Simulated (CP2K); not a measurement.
# SiNH4ClO (SMILES N[SiH](O)Cl) at GFN2-xTB

Aim: the vertical ionisation energy of SiNH4ClO at GFN2-xTB, from 2 runs. 

The results are computed with CP2K 2026.2.

3 further runs of the same task are left out: 3 set aside as unsound or not needed.

**1. Starting point**

SiNH4ClO: 8 atoms, total charge 0, spin state singlet. SMILES: `N[SiH](O)Cl`. Geometry: relaxed at PBE0-D4/def2-TZVP. This is one conformer, not always the lowest.

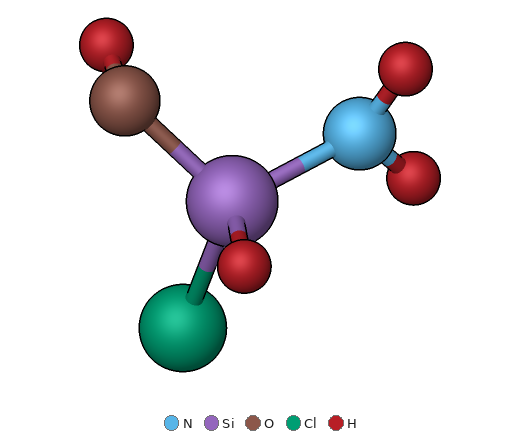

The structure, seen from a chosen angle (nitrogen blue, silicon purple, oxygen brown, chlorine teal, hydrogen red).

**2. The energy at GFN2-xTB**

Input file molecule.xyz:

```xyz
8

N     -0.749800     0.885600    -0.289000
Si     0.524400    -0.226200    -0.115300
O      0.551300    -0.861300     1.386900
Cl     0.173100    -1.641600    -1.566900
H     -1.217200     0.998000    -1.172700
H     -0.806900     1.712400     0.283000
H      1.896700     0.277200    -0.308600
H     -0.279500    -1.201200     1.726700
```

Input file calc.inp:

```
&GLOBAL
   PROJECT calc
   RUN_TYPE ENERGY
   PRINT_LEVEL MEDIUM
&END

&FORCE_EVAL
   METHOD Quickstep
   &DFT
      CHARGE 0
      MULTIPLICITY 1
      # Quickstep
      &QS
         METHOD XTB
         EPS_DEFAULT 1.0E-10
         &XTB
            GFN_TYPE TBLITE
            &TBLITE
               METHOD GFN2
            &END
            CHECK_ATOMIC_CHARGES F
         &END
      &END
      # no periodic images
      &POISSON
         PERIODIC NONE
         POISSON_SOLVER ANALYTIC
      &END
      &SCF
         SCF_GUESS ATOMIC
         EPS_SCF 1.0E-06
         MAX_SCF 150
         ADDED_MOS 2
         &DIAGONALIZATION
            ALGORITHM STANDARD
         &END
         &MIXING
            METHOD DIRECT_P_MIXING
            ALPHA 0.4
         &END
      &END
      # extra output
      &PRINT
         &MOMENTS
            PERIODIC F
            REFERENCE COM
            MAX_MOMENT 1
         &END
         &MO ON
            ENERGIES T
            OCCUPATION_NUMBERS T
            NDIGITS 6
            &EACH
               QS_SCF 0
            &END
            ADD_LAST NUMERIC
         &END
         &HIRSHFELD OFF
         &END
      &END
   &END
   # atoms, cell and kinds
   &SUBSYS
      # box in angstrom
      &CELL
         ABC [angstrom] 13.1 13.4 13.3
         PERIODIC NONE
      &END
      &TOPOLOGY
         COORD_FILE_NAME molecule.xyz
         COORD_FILE_FORMAT XYZ
         &CENTER_COORDINATES
         &END
      &END
   &END
&END
```

On the command line:

```sh
$ OMP_NUM_THREADS=1 cp2k.psmp -i calc.inp > calc.out 2>&1
```

Log:

```text
CP2K| version string:                                       CP2K version 2026.2
 CP2K| Input file name                                                  calc.inp

 GLOBAL| Basis set file name                                           BASIS_SET
 GLOBAL| Potential file name                                           POTENTIAL
 GLOBAL| Coordinate file name                                       molecule.xyz
 GLOBAL| Method name                                                        CP2K
 GLOBAL| Project name                                                       calc
 GLOBAL| Run type                                                         ENERGY
 GLOBAL| FFT library                                                       FFTW3
 GLOBAL| Diagonalization library                                       ScaLAPACK
 GLOBAL| Global print level                                               MEDIUM
 GLOBAL| Total number of message passing processes                             1
 GLOBAL| Number of threads for this process                                    1
 GLOBAL| CPU model name                                                  UNKNOWN

 CELL| Volume [angstrom^3]:                                          2334.682000
 CELL| Vector a [angstrom]:      13.100     0.000     0.000   |a| =    13.100000
 CELL| Vector b [angstrom]:       0.000    13.400     0.000   |b| =    13.400000
 CELL| Vector c [angstrom]:       0.000     0.000    13.300   |c| =    13.300000
 CELL| Angle (b,c), alpha [degree]:                                    90.000000
 CELL| Angle (a,c), beta  [degree]:                                    90.000000
 CELL| Angle (a,b), gamma [degree]:                                    90.000000
 CELL| Numerically orthorhombic:                                             YES
 CELL| Periodicity                                                          NONE

 GENERATE|  Preliminary Number of Bonds generated:                             0
 GENERATE|  Achieved consistency in connectivity generation.

                  #####   #####        #     #   #     #       #
                 #     # #     #      #    ##### #     #   # #####  ####
                 #     # #           #       #   ###   #       #   #    #
                 #     #  #####     #        #   #  #  #   #   #   ######
                 #   # #       #   #         #   #   # #   #   #   #
                 #    #  #     #  #          #   #  #  # # #   #    #   #
                  #### #  #####  #           #   ###   ##  #   #     ###

                                   GFN2-xTB
                                 Version 0.0

 xTB| Parameter file                                             xTB1_parameters
 xTB| Basis expansion STO-NG                                                   6
 xTB| Basis expansion STO-NG for Hydrogen                                      4
 xTB| Repulsive pair potential accuracy                               0.1000E-09
 xTB| Repulsive enhancement factor                                      0.000000
 xTB| Halogen interaction potential                                            T
 xTB| Halogen interaction potential cutoff radius                         20.000
 xTB| Nonbonded interactions                                                   F
 xTB| vdW potential type:                                              DFTD3(BJ)
 xTB| D3 Dispersion: Parameter                                         dftd3.dat
 xTB| Huckel constants ks kp kd                        1.850     2.250     2.000
 xTB| Huckel constants ksp k2sh                                  2.080     2.850
 xTB| Mataga-Nishimoto exponent                                            2.000
 xTB| Repulsion potential exponent                                         1.500
 xTB| Coordination number scaling kcn(s) kcn(p) kc     0.006    -0.003    -0.005
 xTB| Electronegativity scaling                                           -0.007
 xTB| Halogen potential scaling kxr kx2                          1.300     0.440
 xTB| SCC mixer:                                                       AUTO
 xTB| tblite accuracy:                                                 1.000E+00
 xTB| tblite SCC mixer damping:                                            0.400
 xTB| tblite SCC mixer iterations:                                           250
 xTB| tblite SCC mixer memory:                                               250
 xTB| tblite SCC mixer solver:                                         GVD
 xTB| tblite SCC mixer omega0:                                         1.000E-02
 xTB| tblite SCC mixer min weight:                                     1.000E+00
 xTB| tblite SCC mixer max weight:                                     1.000E+05
 xTB| tblite SCC mixer weight factor:                                  1.000E-02

 ATOMIC KIND INFORMATION

  1. Atomic kind: N                                     Number of atoms:       1

     Orbital Basis Set                                                 N _STO-4G

       Number of orbital shell sets:                                           2
       Number of orbital shells:                                               2
       Number of primitive Cartesian functions:                                8
       Number of Cartesian basis functions:                                    4
       Number of spherical basis functions:                                    4
       Norm type:                                                              3

     AE Potential information for                                       Nitrogen
       Gaussian exponent of the core charge distribution:               3.555556
       Electronic configuration (s p d ...):                       2   3   0   0

[... 117 lines left out ...]
 POISSON| Solver                                                        ANALYTIC
 POISSON| Periodicity                                                       NONE

 Extrapolation method: initial_guess

 Number of electrons:                                                         26
 Number of occupied orbitals:                                                 13
 Number of molecular orbitals:                                                30

 Number of orbital functions:                                                 30
 Number of independent orbital functions:                                     30

 SCF WAVEFUNCTION OPTIMIZATION

  Step     Update method      Time    Convergence         Total energy    Change
  ------------------------------------------------------------------------------
     1 TBLite/Diag 0.40E+00    0.0     1.27697556       -10.6803533932 -1.07E+01
     2 TBLite/Diag 0.40E+00    0.0     1.48067885       -13.6335085999 -2.95E+00
     3 TBLite/Diag 0.40E+00    0.0     0.56766524       -15.1646233661 -1.53E+00
     4 TBLite/Diag 0.40E+00    0.0     0.13006460       -15.3451752361 -1.81E-01
     5 TBLite/Diag 0.40E+00    0.0     0.02324004       -15.3697014889 -2.45E-02
     6 TBLite/Diag 0.40E+00    0.0     0.10242031       -15.4170557176 -4.74E-02
     7 TBLite/Diag 0.40E+00    0.0     0.02389975       -15.4147155047  2.34E-03
     8 TBLite/Diag 0.40E+00    0.0     0.02220876       -15.4170655250 -2.35E-03
     9 TBLite/Diag 0.40E+00    0.0     0.00221563       -15.4170203910  4.51E-05
    10 TBLite/Diag 0.40E+00    0.0     0.00484026       -15.4170674691 -4.71E-05
    11 TBLite/Diag 0.40E+00    0.0     0.00154772       -15.4170788640 -1.14E-05
    12 TBLite/Diag 0.40E+00    0.0     0.00033886       -15.4170786286  2.35E-07
    13 TBLite/Diag 0.40E+00    0.0     0.00041062       -15.4170789022 -2.74E-07
    14 TBLite/Diag 0.40E+00    0.0     0.00006166       -15.4170789692 -6.69E-08
    15 TBLite/Diag 0.40E+00    0.0     0.00014260       -15.4170790235 -5.44E-08
    16 TBLite/Diag 0.40E+00    0.0     0.00005656       -15.4170790273 -3.74E-09
    17 TBLite/Diag 0.40E+00    0.0     0.00001646       -15.4170790291 -1.82E-09
    18 TBLite/Diag 0.40E+00    0.0     0.00000609       -15.4170790293 -1.77E-10
    19 TBLite/Diag 0.40E+00    0.0     0.00000188       -15.4170790292  3.90E-11
    20 TBLite/Diag 0.40E+00    0.0     0.00000325       -15.4170790293 -4.59E-11
    21 TBLite/Diag 0.40E+00    0.0     0.00000004       -15.4170790293  7.11E-15

  *** SCF run converged in    21 steps ***

  Core Hamiltonian energy:                                    -15.57247487042721
  Repulsive potential energy:                                   0.10092770523004
  Electrostatic energy:                                         0.05901428300154
  Self-consistent dispersion energy:                           -0.00454908187173
  Non-self consistent dispersion energy:                        0.00000293479974
  Correction for halogen bonding:                               0.00000000000000
  Electronic entropic energy:                                  -0.00000000000000
  Fermi energy:                                                -0.18571062988523

  Total energy:                                               -15.41707902926762
  Total energy (extrapolated to T->0):                        -15.41707902926762

 MULLIKEN POPULATION ANALYSIS

  # Atom   Element   Kind        Atomic population                    Net charge
       1     N          1                 5.387788                     -0.387788
       2     Si         2                 3.432709                      0.567291
       3     O          3                 6.466042                     -0.466042
[... 4 lines of this table left out ...]
       8     H          5                 0.685602                      0.314398
 # Total charge                          26.000000                      0.000000

 TB_DIPOLE| Dipole type                                             non-periodic
 TB_DIPOLE| Ref. Point [Bohr]      12.09924289      11.35232592      11.63879042
 TB_DIPOLE| Moment [a.u.]          -0.45296458       0.93479886       0.54832428
 TB_DIPOLE| Moment [Debye]         -1.15132101       2.37602148       1.39370118
 TB_DIPOLE| Derivative [a.u.]       0.00000000       0.00000000       0.00000000

 MO| EIGENVALUES AND OCCUPATION NUMBERS
 MO|
 MO|  Index      Eigenvalue [a.u.]        Eigenvalue [eV]             Occupation
 MO|      1              -1.035549             -28.178722               2.000000
 MO|      2              -0.760588             -20.696642               2.000000
 MO|      3              -0.659533             -17.946794               2.000000
[... 26 lines of this table left out ...]
 MO|     30               0.764122              20.792821               0.000000
 MO| Sum:                                                              26.000000
 MO| E(Fermi):           -0.185711 a.u.         -5.053443 eV
 MO| Band gap:            0.252219 a.u.          6.863227 eV

 ENERGY| Total FORCE_EVAL ( QS ) energy [hartree]            -15.417079029267617

 MEMORY| Estimated peak process memory [MiB]                                 139

 -------------------------------------------------------------------------------
 ----                             MULTIGRID INFO                            ----
 -------------------------------------------------------------------------------
 total grid count     :          1722              cutoff [a.u.]            1.00

 -------------------------------------------------------------------------------
 -                                                                             -
 -                                T I M I N G                                  -
 -                                                                             -
 -------------------------------------------------------------------------------
 SUBROUTINE                       CALLS  ASD         SELF TIME        TOTAL TIME
                                MAXIMUM       AVERAGE  MAXIMUM  AVERAGE  MAXIMUM
 CP2K                                 1  1.0    0.002    0.002    0.039    0.039
 qs_energies                          1  2.0    0.000    0.000    0.032    0.032
 scf_env_do_scf                       1  3.0    0.000    0.000    0.029    0.029
 scf_env_do_scf_inner_loop           21  4.0    0.003    0.003    0.029    0.029
 qs_scf_new_mos                      21  5.0    0.000    0.000    0.020    0.020
 calculate_dm_sparse                 22  6.0    0.000    0.000    0.011    0.011
 cp_dbcsr_plus_fm_fm_t               22  7.0    0.000    0.000    0.011    0.011
 dbcsr_multiply_generic              22  8.0    0.001    0.001    0.008    0.008
 qs_ks_update_qs_env                 21  5.0    0.000    0.000    0.004    0.004
 rebuild_ks_matrix                   21  6.0    0.000    0.000    0.004    0.004
 build_tblite_ks_matrix              21  7.0    0.004    0.004    0.004    0.004
 make_m2s                            44  9.0    0.000    0.000    0.004    0.004
 copy_dbcsr_to_fm                    43  6.4    0.000    0.000    0.004    0.004
 eigensolver                         22  6.0    0.001    0.001    0.004    0.004
 qs_diis_b_step                      20  6.0    0.000    0.000    0.003    0.003
 -------------------------------------------------------------------------------

 -------------------------------------------------------------------------------
```

It took 0.24 s on 1 thread of Arm Neoverse V2, shared host.

(Continued in part 2 of 2.)
